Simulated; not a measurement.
## Run report: NaH, geometry relaxation

- system: NaH
- method: RKS PBE0-D4/def2-SVPD

Figures and captions count atoms from 1; the log counts them from 0 in places.

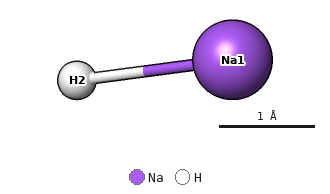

*The structure as given in the input (ball-and-stick view, seen at a tilt; atoms are numbered from 1 in the order of the input). Sticks mark near contacts.*

Bond lengths as drawn: H–Na 1.97 Å.

The input:
```yaml
crystal:
  periodic: [false, false, false]
  atoms:
    - { symbol: Na, position_ang: [0.0, 0.0, 0.0] }
    - { symbol: H, position_ang: [1.97, 0.0, 0.0] }
basis:
  gaussian: { orbitals: def2-SVPD }
hamiltonian:
  xc: pbe0
  dispersion: d4
output:
  forces: true
relax:
  f_tol: 0.003
  max_steps: 120
```

Command:
```bash
dft run input.yaml --threads 1 --pin off --max-ram 2560MiB --backend cpu --events-out ev --progress --plain --runs-dir out
```

Log:
```
The last accepted step is kept in [file] (removed where the run ends without a failure and the disk answers)
Engine: dft, aarch64-unknown-linux-gnu
Functional definition: PBE0
  parameter a = 0.25
  parameter kappa = 0.804
  parameter beta = 0.06672455060314922
  exchange = (1 - a)*pbe_x(kappa = kappa, mu = beta*pi^2/3) + a*exact_x
  correlation = pbe_c(beta = beta)
243 factors; integrals over basis functions are off by at most 3.4e-4 eV
mean field evaluation 1: about -4425.6856 eV, gradient 1.2e1 eV
mean field evaluation 2: about -4425.3578 eV, gradient 1.2e1 eV
mean field evaluation 4: about -4426.7580 eV, gradient 8.8e-2 eV
mean field evaluation 8: about -4426.7592 eV, gradient 8.5e-4 eV
mean field -4426.75924908 eV, -162.6804018386 hartree, gradient 6.7e-6 eV, S^2 0.000000; 0 other end points of the search recorded, 0 dependent functions left out
the calculation of the forces begins
reference -4426.75928720 eV, -162.6804032392 hartree; 6, 6 occupied and 20, 20 virtual orbitals, 243 factors
relax step   1: F+E_penalty+E_count = -4426.77326932 eV  Δ(F+E_penalty+E_count) = +0.000e0 eV  max|allowed force component| = 3.444e-1 eV/Å  Δτ_max = 0.0000 Å  (20 SCF iters, accepted)
these checks for a lower state are left out or cut short: starts, cluster_reference, orbital_swaps, neighbouring_geometries, increment
243 factors; integrals over basis functions are off by at most 2.8e-4 eV
mean field evaluation 16: about -4426.7670 eV, gradient 2.3e-2 eV
mean field -4426.76701477 eV, -162.6806872223 hartree, gradient 2.8e-5 eV, S^2 0.000000; 0 other end points of the search recorded, 0 dependent functions left out
the calculation of the forces begins
reference -4426.76705155 eV, -162.6806885741 hartree; 6, 6 occupied and 20, 20 virtual orbitals, 243 factors
relax step   2: F+E_penalty+E_count = -4426.78101338 eV  Δ(F+E_penalty+E_count) = -7.744e-3 eV  max|allowed force component| = 2.782e-1 eV/Å  Δτ_max = 0.0675 Å  (19 SCF iters, accepted)
these checks for a lower state are left out or cut short: starts, cluster_reference, orbital_swaps, neighbouring_geometries, increment
243 factors; integrals over basis functions are off by at most 2.9e-4 eV
mean field -4426.77413510 eV, -162.6809488897 hartree, gradient 2.2e-5 eV, S^2 0.000000; 0 other end points of the search recorded, 0 dependent functions left out
the calculation of the forces begins
reference -4426.77417242 eV, -162.6809502613 hartree; 6, 6 occupied and 20, 20 virtual orbitals, 243 factors
relax step   3: F+E_penalty+E_count = -4426.78803534 eV  Δ(F+E_penalty+E_count) = -7.022e-3 eV  max|allowed force component| = 3.118e-2 eV/Å  Δτ_max = 0.0232 Å  (19 SCF iters, accepted)
these checks for a lower state are left out or cut short: starts, cluster_reference, orbital_swaps, neighbouring_geometries, increment
243 factors; integrals over basis functions are off by at most 3.0e-4 eV
mean field -4426.77424146 eV, -162.6809527984 hartree, gradient 3.4e-5 eV, S^2 0.000000; 0 other end points of the search recorded, 0 dependent functions left out
the calculation of the forces begins
reference -4426.77427886 eV, -162.6809541726 hartree; 6, 6 occupied and 20, 20 virtual orbitals, 243 factors
relax step   4: F+E_penalty+E_count = -4426.78813462 eV  Δ(F+E_penalty+E_count) = -9.928e-5 eV  max|allowed force component| = 1.193e-3 eV/Å  Δτ_max = 0.0033 Å  (15 SCF iters, accepted)
243 factors; integrals over basis functions are off by at most 3.0e-4 eV
mean field evaluation 32: about -4426.7742 eV, gradient 3.4e-5 eV
```

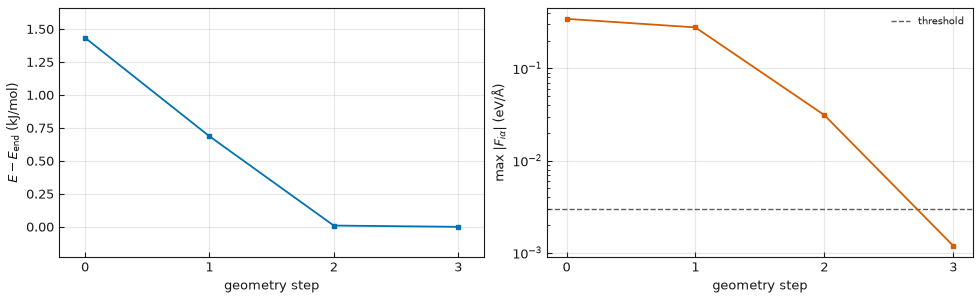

*Progress of the relaxation, step by step (the first geometry is step 0 here and step 1 in the log).*

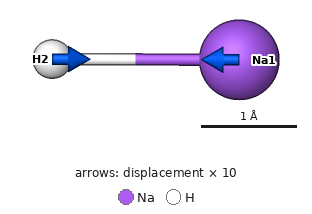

*The starting structure with the displacements as blue arrows, magnified 10 times (ball-and-stick view, seen at a tilt). The two geometries are laid on each other by the best rigid fit.*

The largest moves after the best rigid fit, 0.041 Å, are those of Na1 and H2. Largest moves by element: Na 0.041 Å, H 0.041 Å. Among the contacts that change: Na1–H2 1.970 → 1.888 Å. Over 3 geometry steps the energy falls by 1.43 kJ/mol. The largest force component goes from 0.34 to 0.0012 eV/Å. (Atoms are counted from 1 in the order of the input.)

```
mean field -4426.77424146 eV, -162.6809527984 hartree, gradient 3.4e-5 eV, S^2 0.000000; 1 other end points of the search recorded, 0 dependent functions left out
the calculation of the forces begins
reference -4426.77427886 eV, -162.6809541726 hartree; 6, 6 occupied and 20, 20 virtual orbitals, 243 factors
Total energy: -4426.78817201 eV, -162.6814647367 hartree
Atom 0 at     0.041026    -0.000000    -0.000000 Å, force     0.001193     0.000000    -0.000000 eV/Å
Atom 1 at     1.928974     0.000000     0.000000 Å, force    -0.001193    -0.000000     0.000000 eV/Å
Dipole moment:    -1.289252    -0.000000     0.000000 e Å
```

Trajectory as extended XYZ (Å, eV, eV/Å), 4 frames, from step=1 to step=4:
```
2
Properties=species:S:1:pos:R:3:forces:R:3 step=1 energy=-4426.77327
Na    0.0000    0.0000    0.0000    0.3444   0.0000   0.0000
H     1.9700    0.0000    0.0000   -0.3444   0.0000   0.0000
2
Properties=species:S:1:pos:R:3:forces:R:3 step=2 energy=-4426.78101
Na    0.0675    0.0000    0.0000   -0.2782   0.0000   0.0000
H     1.9025    0.0000    0.0000    0.2782   0.0000   0.0000
2
Properties=species:S:1:pos:R:3:forces:R:3 step=3 energy=-4426.78803
Na    0.0444    0.0000    0.0000   -0.0312   0.0000   0.0000
H     1.9257    0.0000    0.0000    0.0312   0.0000   0.0000
2
Properties=species:S:1:pos:R:3:forces:R:3 step=4 energy=-4426.78813
Na    0.0410    0.0000    0.0000    0.0012   0.0000   0.0000
H     1.9290    0.0000    0.0000   -0.0012   0.0000   0.0000
```

Results in brief:

```tsv
quantity	value
outcome	converged
total energy	−4426.7882 eV
mean-field energy	−4426.7743 eV
largest force (length of the vector) at the end	0.001 eV/Å
hardware	1 thread of Arm Neoverse V2, 112 GiB of memory available, shared host
wall time	1.6 s
peak memory	0.083 GiB
```
